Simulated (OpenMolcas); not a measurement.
# PH (SMILES [PH]): levels of theory compared

We compute a comparison of 6 runs (U-r2SCAN/3-21G, UB3LYP/3-21G, UM06-2X/3-21G, UPBE/3-21G, UPBE0/3-21G, USVWN5/3-21G) of PH. 

Program for the calculation: OpenMolcas 26.06.

## 1. The structure to begin with

PH has 2 atoms, charge 0, and is taken as a triplet. SMILES: `[PH]`. The P1–H2 distance was set to 3.498 Å, away from the relaxed value.

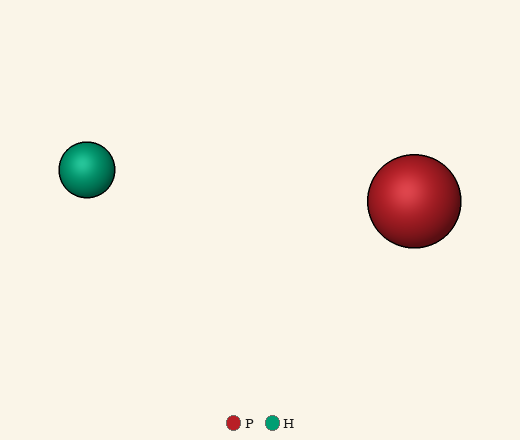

The structure, seen from a chosen angle (phosphorus red, hydrogen teal).

## 2. A single-point energy at U-r2SCAN/3-21G (run 1)

Input file mol.input:

```
&gateway
  baslib
  $CurrDir
  coord
  2
  angstrom
  P        0.000000       0.000000      -2.098630
  H        0.000000       0.000000       1.399070
  basis
  3-21G
  group
  NoSym

&seward
  gridinput
  Grid=UltraFine
  End of Grid

&scf
  uhf
  spin
  3
  ksdft
  2
  1.0 MGGA_X_R2SCAN
  1.0 MGGA_C_R2SCAN
  thresholds
  1e-10 1e-07 1e-07 1e-05
  prorbitals
  1 1
```

The basis set 3-21G is read from a file made from the Basis Set Exchange's data (not shown).

Launch:

```
$ export MOLCAS_MEM=1860
$ pymolcas mol.input > mol.log
```

The program printed:

```text
--- Start Module: gateway ---
[...]
--- Stop Module: gateway /rc=_RC_ALL_IS_WELL_ ---
--- Start Module: seward ---
[...]
      Basis functions           15
--- Stop Module: seward /rc=_RC_ALL_IS_WELL_ ---
[...]
--- Start Module: scf ---
[...]
       Convergence after  19 Iterations
[...]
::    Total KS-DFT energy                            -339.9529956697
[...]
      Total spin, S                                     1.2850122724
[...]
      Total electronic charge=   16.000000
      Total            charge=   -0.000000
[...]
      Dipole Moment (debye):
      Origin of the operator (angstrom)=    0.0000    0.0000   -1.9884
                   X= -1.9233E-15               Y=  9.2321E-16               Z= -8.6399E-02           Total=  8.6399E-02
      Quadrupole Moment (debye*angstrom):
[...]
--- Stop Module: scf /rc=_RC_ALL_IS_WELL_ ---
[...]
```

It took 6.9 s on 1 thread of Intel Xeon Platinum 8488C (Sapphire Rapids), shared host; peak memory 0.37 GiB.

## 3. A single-point energy at UB3LYP/3-21G (run 2)

Input file mol.inp:

```
&GATEWAY
 BASLIB=$CurrDir
 COORD
 2
 angstrom
 P        0.000000       0.000000      -2.098630
 H        0.000000       0.000000       1.399070
 BASIS=3-21G
 GROUP=NoSym

&SEWARD
 GRIDINPUT
 Grid=UltraFine
 End of Grid

&SCF
 UHF
 SPIN=3
 KSDFT=B3LYP
 THRESHOLDS=1e-10 1e-07 1e-07 1e-05
 PRORBITALS=1 1
```

The basis set 3-21G is read from a file made from the Basis Set Exchange's data (not shown).

Launch:

```
$ export MOLCAS_MEM=1860
$ pymolcas mol.inp > mol.log
```

The program printed:

```text
--- Start Module: gateway ---
[...]
--- Stop Module: gateway /rc=_RC_ALL_IS_WELL_ ---
--- Start Module: seward ---
[...]
      Basis functions           15
--- Stop Module: seward /rc=_RC_ALL_IS_WELL_ ---
[...]
--- Start Module: scf ---
[...]
       Convergence after  20 Iterations
[...]
::    Total KS-DFT energy                            -340.0480394354
[...]
      Total spin, S                                     1.2935659838
[...]
      Total electronic charge=   16.000000
      Total            charge=   -0.000000
[...]
      Dipole Moment (debye):
      Origin of the operator (angstrom)=    0.0000    0.0000   -1.9884
                   X=  1.1367E-15               Y= -7.0037E-16               Z=  6.0348E-03           Total=  6.0348E-03
      Quadrupole Moment (debye*angstrom):
[...]
--- Stop Module: scf /rc=_RC_ALL_IS_WELL_ ---
[...]
```

Wall time 8.4 s (1 thread of Intel Xeon Platinum 8488C (Sapphire Rapids), shared host); peak memory 0.37 GiB.

Runs 3 to 4 aren't shown in full; the table further down has their settings and results.

## 4. A single-point energy at UPBE0/3-21G (run 5)

Input file mol.input:

```
&gateway
baslib=$CurrDir
coord
2
angstrom
P        0.000000       0.000000      -2.098630
H        0.000000       0.000000       1.399070
basis=3-21G
group=NoSym
&seward
gridinput
Grid=UltraFine
End of Grid
&scf
uhf
spin=3
ksdft=PBE0
thresholds=1e-10 1e-07 1e-07 1e-05
prorbitals=1 1
```

The basis set 3-21G is read from a file made from the Basis Set Exchange's data (not shown).

Launch:

```
$ export MOLCAS_MEM=1860
$ pymolcas mol.input > mol.log
```

The program printed:

```text
--- Start Module: gateway ---
[...]
--- Stop Module: gateway /rc=_RC_ALL_IS_WELL_ ---
--- Start Module: seward ---
[...]
      Basis functions           15
--- Stop Module: seward /rc=_RC_ALL_IS_WELL_ ---
--- Start Module: scf ---
[...]
       Convergence after  19 Iterations
[...]
::    Total KS-DFT energy                            -339.9036324908
[...]
      Total spin, S                                     1.2969428580
[...]
      Total electronic charge=   16.000000
      Total            charge=   -0.000000
[...]
      Dipole Moment (debye):
      Origin of the operator (angstrom)=    0.0000    0.0000   -1.9884
                   X= -7.2699E-16               Y=  1.5961E-16               Z=  5.2859E-02           Total=  5.2859E-02
      Quadrupole Moment (debye*angstrom):
[...]
--- Stop Module: scf /rc=_RC_ALL_IS_WELL_ ---
[...]
```

Run time: 5.4 s. Hardware: 1 thread of Intel Xeon Platinum 8488C (Sapphire Rapids), shared host; peak memory 0.37 GiB.

## 5. The energy at USVWN5/3-21G (run 6)

Input file mol.input:

```
* HP Kohn-Sham DFT
&GATEWAY
BasLib=$CurrDir
Coord
2
angstrom
P        0.000000       0.000000      -2.098630
H        0.000000       0.000000       1.399070
Basis=3-21G
Group=NoSym
&SEWARD
GridInput
Grid=UltraFine
End of Grid
&SCF
UHF
Spin=3
KSDFT=SVWN5
Thresholds=1e-10 1e-07 1e-07 1e-05
PrOrbitals=1 1
```

The basis set 3-21G is read from a file made from the Basis Set Exchange's data (not shown).

Launch:

```
$ export MOLCAS_MEM=1860
$ pymolcas mol.input > mol.log
```

The program printed:

```text
--- Start Module: gateway ---
[...]
--- Stop Module: gateway /rc=_RC_ALL_IS_WELL_ ---
--- Start Module: seward ---
[...]
      Basis functions           15
--- Stop Module: seward /rc=_RC_ALL_IS_WELL_ ---
--- Start Module: scf ---
[...]
       Convergence after  22 Iterations
[...]
::    Total KS-DFT energy                            -338.7029740812
[...]
      Total spin, S                                     1.2617553555
[...]
      Total electronic charge=   16.000000
      Total            charge=   -0.000000
[...]
      Dipole Moment (debye):
      Origin of the operator (angstrom)=    0.0000    0.0000   -1.9884
                   X= -1.0282E-15               Y= -8.8421E-16               Z=  7.2068E-02           Total=  7.2068E-02
      Quadrupole Moment (debye*angstrom):
[...]
--- Stop Module: scf /rc=_RC_ALL_IS_WELL_ ---
[...]
```

It took 6.6 s on 1 thread of Intel Xeon Platinum 8488C (Sapphire Rapids), shared host; peak memory 0.37 GiB.

## 6. All runs side by side

```
run           level  energy (Eh)  dipole moment (D)  HOMO energy (eV)  LUMO energy (eV)  wall time
  1  U-r2SCAN/3-21G  -339.952996               0.09             -5.98             -4.40      6.9 s
  2    UB3LYP/3-21G  -340.048039               0.01             -7.01             -3.01      8.4 s
  3   UM06-2X/3-21G  -339.965239              16.70             -7.92             -7.51       27 s
  4      UPBE/3-21G  -339.833348               0.17             -5.53             -4.57      7.5 s
  5     UPBE0/3-21G  -339.903632               0.05             -7.45             -2.51      5.4 s
  6    USVWN5/3-21G  -338.702974               0.07             -5.48             -4.99      6.6 s
```

## 7. Summary of results

| quantity | value |
| --- | --- |
| run 6: total energy | -338.70297 Eh |
| run 6: dipole moment | 0.07 D |
| run 6: HOMO energy (highest over α and β) | -5.48 eV |
| run 6: LUMO energy (lowest over α and β) | -4.99 eV |
| run 6: ⟨S²⟩ | 2.854 |

In words: The dipole moment runs from 0.01 D (UB3LYP/3-21G) to 16.70 D (UM06-2X/3-21G). A spread this wide suggests that the runs stand on different electronic states. Totals of different functionals can't be ranked against each other. Spin contamination of the reference: run 5 ⟨S²⟩ = 2.98, run 3 ⟨S²⟩ = 2.98, run 2 ⟨S²⟩ = 2.97, run 4 ⟨S²⟩ = 2.95, run 1 ⟨S²⟩ = 2.94, run 6 ⟨S²⟩ = 2.85. Values this far off mean a mixture of spin states, so those rows aren't the state named. All runs together took 62 s, the longest 27 s.
